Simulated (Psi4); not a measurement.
**Single-point calculation, with input and output: C$_{2}$H$_{2}$Cl$_{2}$Sn**

System: C$_{2}$H$_{2}$Cl$_{2}$Sn.
Method: MP2/def2-TZVP, RHF, core potentials def2 (Psi4 1.11).

The geometry comes from this level: PBE0-D4/def2-TZVP.

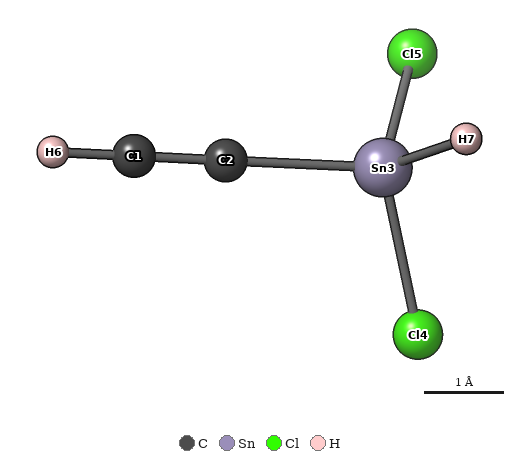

**Figure 1.** The structure as given in the input (ball-and-stick view, seen at a tilt; atoms are numbered from 1 in the order of the input). Sticks mark near contacts. Bond lengths as drawn: Cl–Sn 2.31 Å, C–C 1.20 Å, C–H 1.07 Å, C–Sn 2.06 Å and H–Sn 1.69 Å.

Results in brief:

- outcome: converged
- total energy: −1210.311386 hartree
- SCF energy: −1209.335509 hartree
- MP2 energy: −1210.311386 hartree
- correlation energy: −0.975877 hartree
- basis functions: 198
- HOMO of the SCF reference: −11.60 eV
- LUMO of the SCF reference: 2.07 eV
- hardware: 1 thread of Intel Xeon (Sapphire Rapids), 16 GiB of memory available, shared host
- wall time: 7.5 s
- peak memory: 0.45 GiB

The input (job.dat):
```
memory 1600 MB

molecule molecule1 {
  0 1
  C     -1.668000     1.349700     0.386500
  C     -0.744900     0.592400     0.224500
  Sn     0.833800    -0.704500    -0.025300
  Cl     0.163900    -2.365900    -1.482000
  Cl     2.540200     0.448400    -1.069500
  H     -2.485300     2.020900     0.525300
  H      1.421600    -1.409000     1.394900
  units angstrom
  symmetry c1
}

set basis def2-TZVP
set reference rhf
set scf_type df
set num_frozen_docc 16

result, w = energy('mp2', return_wfn=True)
```

Command:
```bash
psi4 -i job.dat -o job.out -n 1
```

The program's output:
```
Psi4 1.11 release

   => Loading Basis Set <=

    Name: DEF2-TZVP
    Role: ORBITAL
    Keyword: BASIS

    !!!  WARNING: ECP capability is in beta. Please check occupations closely.  !!!

         ---------------------------------------------------------
                                   SCF
                              RHF Reference
                        1 Threads,   1525 MiB Core
         ---------------------------------------------------------

  ==> Geometry <==

    Molecular point group: c1
    Full point group: C1

    Geometry (in Angstrom), charge = 0, multiplicity = 1:

       Center              X                  Y                   Z               Mass
    ------------   -----------------  -----------------  -----------------  -----------------
         C           -2.430115689823     1.940845253186     0.770966950137    12.000000000000
         C           -1.507015689823     1.183545253186     0.608966950137    12.000000000000
         SN           0.071684310177    -0.113354746814     0.359166950137   119.902201630000
         CL          -0.598215689823    -1.774754746814    -1.097533049863    34.968852682000
         CL           1.778084310177     1.039545253186    -0.685033049863    34.968852682000
         H           -3.247415689823     2.612045253186     0.909766950137     1.007825032230
         H            0.659484310177    -0.817854746814     1.779366950137     1.007825032230

  Running in c1 symmetry.

  Rotational constants: A =      0.05874  B =      0.05594  C =      0.03408 [cm^-1]
  Rotational constants: A =   1760.92163  B =   1677.17088  C =   1021.57396 [MHz]
  Nuclear repulsion =  362.697049303029701

  Charge       = 0
  Multiplicity = 1
  Electrons    = 70
  Nalpha       = 35
  Nbeta        = 35

  ==> Algorithm <==

  SCF Algorithm Type is DF.
  DIIS enabled.
  MOM disabled.
  Fractional occupation disabled.
  Guess Type is SAD.
  Energy threshold   = 1.00e-08
  Density threshold  = 1.00e-08
  Integral threshold = 1.00e-12

  ==> Primary Basis <==

  Basis Set: DEF2-TZVP
    Blend: DEF2-TZVP
    Number of shells: 72
    Number of basis functions: 198
    Number of Cartesian functions: 227
    Spherical Harmonics?: true
    Max angular momentum: 3

  Core potential: DEF2-TZVP
    Number of shells: 4
    Number of ECP primitives: 18
    Number of ECP core electrons: 28
    Max angular momentum: 3

   => Loading Basis Set <=

    Name: (DEF2-TZVP AUX)
    Role: JKFIT
    Keyword: DF_BASIS_SCF

  ==> Integral Setup <==

  DFHelper Memory: AOs need 0.192 GiB; user supplied 1.118 GiB.
  SCF_SUBTYPE=INCORE selected. In-core MEM_DF algorithm will be used.
  Using in-core AOs.

  ==> MemDFJK: Density-Fitted J/K Matrices <==

    J tasked:                   Yes
    K tasked:                   Yes
    wK tasked:                   No
    Memory [MiB]:              1144
    Algorithm:                 Core
    Schwarz Cutoff:           1E-12
    Mask sparsity (%):       7.3615
    Fitting Condition:        1E-10

   => Auxiliary Basis Set <=

  Basis Set: (DEF2-TZVP AUX)
    Blend: DEF2-UNIVERSAL-JKFIT
    Number of shells: 184
    Number of basis functions: 660
    Number of Cartesian functions: 837
    Spherical Harmonics?: true
    Max angular momentum: 5

  Minimum eigenvalue in the overlap matrix is 2.4347837438E-05.
  Reciprocal condition number of the overlap matrix is 4.0251322597E-06.
    Using symmetric orthogonalization.

  ==> Pre-Iterations <==

  SCF Guess: Superposition of Atomic Densities via on-the-fly atomic UHF (no occupation information).

 WARNING: Atomic UHF is not converging! Try casting from a smaller basis or call Rob at CCMST.
   -------------------------
    Irrep   Nso     Nmo
   -------------------------
     A        198     198
   -------------------------
    Total     198     198
   -------------------------

  ==> Iterations <==

                           Total Energy        Delta E     RMS |[F,P]|

   @DF-RHF iter SAD: -1207.02519535262377   -1.20703e+03   0.00000e+00
   @DF-RHF iter   1: -1209.21188905698273   -2.18669e+00   2.75000e-03 DIIS/ADIIS
   @DF-RHF iter   2: -1209.29477242459848   -8.28834e-02   1.51507e-03 DIIS/ADIIS
   @DF-RHF iter   3: -1209.33304853755362   -3.82761e-02   3.52007e-04 DIIS/ADIIS
   @DF-RHF iter   4: -1209.33535803763766   -2.30950e-03   6.35900e-05 DIIS
   @DF-RHF iter   5: -1209.33549794213218   -1.39904e-04   1.25031e-05 DIIS
   @DF-RHF iter   6: -1209.33550712726401   -9.18513e-06   5.17554e-06 DIIS
   @DF-RHF iter   7: -1209.33550867521626   -1.54795e-06   1.47867e-06 DIIS
   @DF-RHF iter   8: -1209.33550883402540   -1.58809e-07   3.92196e-07 DIIS
   @DF-RHF iter   9: -1209.33550884610690   -1.20815e-08   1.67060e-07 DIIS
   @DF-RHF iter  10: -1209.33550884895476   -2.84786e-09   9.84657e-08 DIIS
   @DF-RHF iter  11: -1209.33550885036561   -1.41085e-09   4.22102e-08 DIIS
   @DF-RHF iter  12: -1209.33550885063414   -2.68528e-10   1.12758e-08 DIIS
   @DF-RHF iter  13: -1209.33550885064528   -1.11413e-11   3.27532e-09 DIIS
  Energy and wave function converged.

  ==> Post-Iterations <==

    Orbital Energies [Eh]
    ---------------------

    Doubly Occupied:

       1A   -104.828891     2A   -104.828873     3A    -11.265611
       4A    -11.248604     5A    -10.557696     6A    -10.557677
       7A     -8.024295     8A     -8.024276     9A     -8.023229
      10A     -8.023210    11A     -8.023208    12A     -8.023189
      13A     -5.934083    14A     -4.126115    15A     -4.124853
      16A     -4.122307    17A     -1.400241    18A     -1.398076
      19A     -1.393659    20A     -1.388537    21A     -1.388198
      22A     -1.090411    23A     -1.070244    24A     -1.043409
      25A     -0.766558    26A     -0.699344    27A     -0.561272
      28A     -0.524455    29A     -0.518345    30A     -0.472120
      31A     -0.469952    32A     -0.458949    33A     -0.457254
      34A     -0.426997    35A     -0.426452

    Virtual:

      36A      0.076100    37A      0.076754    38A      0.103962
      39A      0.130220    40A      0.147204    41A      0.150497
      42A      0.159957    43A      0.195478    44A      0.213942
      45A      0.231393    46A      0.232619    47A      0.280706
      48A      0.317277    49A      0.324558    50A      0.329361
      51A      0.356017    52A      0.403845    53A      0.414969
      54A      0.418148    55A      0.447672    56A      0.480724
      57A      0.483082    58A      0.486609    59A      0.489051
      60A      0.511373    61A      0.514661    62A      0.531438
      63A      0.560749    64A      0.561810    65A      0.589917
      66A      0.618544    67A      0.636048    68A      0.657882
      69A      0.673295    70A      0.695243    71A      0.696631
      72A      0.708525    73A      0.723472    74A      0.731073
      75A      0.748394    76A      0.779715    77A      0.787523
      78A      0.807290    79A      0.835556    80A      0.906225
      81A      0.934491    82A      0.962192    83A      1.022965
      84A      1.031366    85A      1.046199    86A      1.097213
      87A      1.107520    88A      1.139499    89A      1.140516
      90A      1.183607    91A      1.187529    92A      1.201163
      93A      1.210204    94A      1.210501    95A      1.238080
      96A      1.242463    97A      1.286357    98A      1.318710
      99A      1.331486   100A      1.462995   101A      1.524237
     102A      1.534597   103A      1.587118   104A      1.712807
     105A      1.721663   106A      1.773496   107A      1.796696
     108A      1.880697   109A      1.896906   110A      1.897392
     111A      1.932219   112A      1.972305   113A      2.108351
     114A      2.109864   115A      2.115328   116A      2.130176
     117A      2.166963   118A      2.194827   119A      2.225486
     120A      2.230461   121A      2.238397   122A      2.249383
     123A      2.285416   124A      2.308901   125A      2.361544
     126A      2.376450   127A      2.381058   128A      2.397671
     129A      2.407881   130A      2.410362   131A      2.411222
     132A      2.420120   133A      2.426591   134A      2.437646
     135A      2.442180   136A      2.480706   137A      2.499632
     138A      2.541398   139A      2.544683   140A      2.563138
     141A      2.565322   142A      2.569397   143A      2.579017
     144A      2.604170   145A      2.620453   146A      2.662775
     147A      2.730310   148A      2.736864   149A      2.771552
     150A      2.788643   151A      2.800580   152A      2.826570
     153A      2.872256   154A      2.901007   155A      2.915048
     156A      2.953606   157A      2.977665   158A      3.001752
     159A      3.034553   160A      3.089022   161A      3.109957
     162A      3.158396   163A      3.193939   164A      3.215551
     165A      3.226598   166A      3.238374   167A      3.325618
     168A      3.326338   169A      3.434083   170A      3.435830
     171A      3.445193   172A      3.460811   173A      3.717654
     174A      3.938939   175A      3.943032   176A      4.071344
     177A      4.083089   178A      4.285065   179A      4.562820
     180A      4.980073   181A      4.981253   182A      5.200813
     183A      5.661297   184A     11.487544   185A     11.487836
     186A     11.507794   187A     11.527574   188A     11.700823
     189A     11.703855   190A     23.187354   191A     23.838485
     192A     25.722736   193A     25.777579   194A     37.278212
     195A     37.514520   196A     37.516805   197A     38.010722
     198A    114.153884

    Final Occupation by Irrep:
              A
    DOCC [    35 ]
    NA   [    35 ]
    NB   [    35 ]

  @DF-RHF Final Energy: -1209.33550885064528

   => Energetics <=

    Nuclear Repulsion Energy =            362.6970493030297007
    One-Electron Energy =               -2472.6839385561020208
    Two-Electron Energy =                 900.6513804024268666
    Total Energy =                      -1209.3355088506452830

Computation Completed

Properties will be evaluated at   0.000000,   0.000000,   0.000000 [a0]

Properties computed using the SCF density matrix

 Multipole Moments:

 ------------------------------------------------------------------------------------
     Multipole            Electronic (a.u.)      Nuclear  (a.u.)        Total (a.u.)
 ------------------------------------------------------------------------------------

 L = 1.  Multiply by 2.5417464519 to convert [e a0] to [Debye]
 Dipole X            :          8.0930081           -8.6471945           -0.5541865
 Dipole Y            :        -10.1587410           10.4845175            0.3257765
 Dipole Z            :         22.5784166          -21.6056422            0.9727743
 Magnitude           :                                                    1.1659943

 ------------------------------------------------------------------------------------

	total time  =          5 seconds =       0.08 minutes

  //>>>>>>>>>>>>>>>>>>>>>>>>>>>>>>>>>>>//
  //               DFMP2               //
  //<<<<<<<<<<<<<<<<<<<<<<<<<<<<<<<<<<<//

   => Loading Basis Set <=

    Name: (DEF2-TZVP AUX)
    Role: RIFIT
    Keyword: DF_BASIS_MP2

	 --------------------------------------------------------
	                          DF-MP2
	      2nd-Order Density-Fitted Moller-Plesset Theory
	              RMP2 Wavefunction,   1 Threads

	 --------------------------------------------------------

   => Auxiliary Basis Set <=

  Basis Set: (DEF2-TZVP AUX)
    Blend: DEF2-TZVP-RI
    Number of shells: 154
    Number of basis functions: 592
    Number of Cartesian functions: 778
    Spherical Harmonics?: true
    Max angular momentum: 5

	 --------------------------------------------------------
	                 NBF =   198, NAUX =   592
	 --------------------------------------------------------
	   CLASS    FOCC     OCC    AOCC    AVIR     VIR    FVIR
	   PAIRS      16      35      19     163     163       0
	 --------------------------------------------------------

	-----------------------------------------------------------
	 ==================> DF-MP2 Energies <====================
	-----------------------------------------------------------
	 Reference Energy          =   -1209.3355088506452830 [Eh]
	 Singles Energy            =      -0.0000000000000000 [Eh]
	 Same-Spin Energy          =      -0.2741263738641127 [Eh]
	 Opposite-Spin Energy      =      -0.7017505433123423 [Eh]
	 Correlation Energy        =      -0.9758769171764550 [Eh]
	 Total Energy              =   -1210.3113857678217755 [Eh]
	-----------------------------------------------------------
	 ================> DF-SCS-MP2 Energies <==================
	-----------------------------------------------------------
	 SCS Same-Spin Scale       =       0.3333333333333333 [-]
	 SCS Opposite-Spin Scale   =       1.2000000000000000 [-]
	 SCS Same-Spin Energy      =      -0.0913754579547042 [Eh]
	 SCS Opposite-Spin Energy  =      -0.8421006519748108 [Eh]
	 SCS Correlation Energy    =      -0.9334761099295150 [Eh]
	 SCS Total Energy          =   -1210.2689849605746986 [Eh]
	-----------------------------------------------------------

	total time  =          1 seconds =       0.02 minutes

    Psi4 run time: 0:00:06.43
```

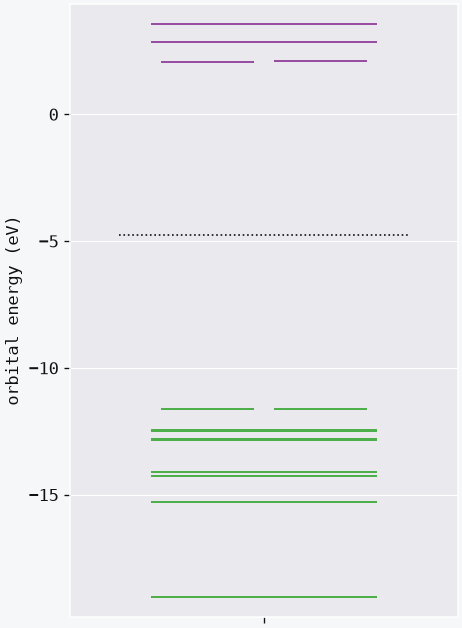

**Figure 2.** Orbital energies near the frontier (SCF reference); the dotted line parts filled from empty levels, and levels within 0.02 eV of each other stand side by side. Highest filled −11.60 eV, lowest empty 2.07 eV, 13.67 eV apart.
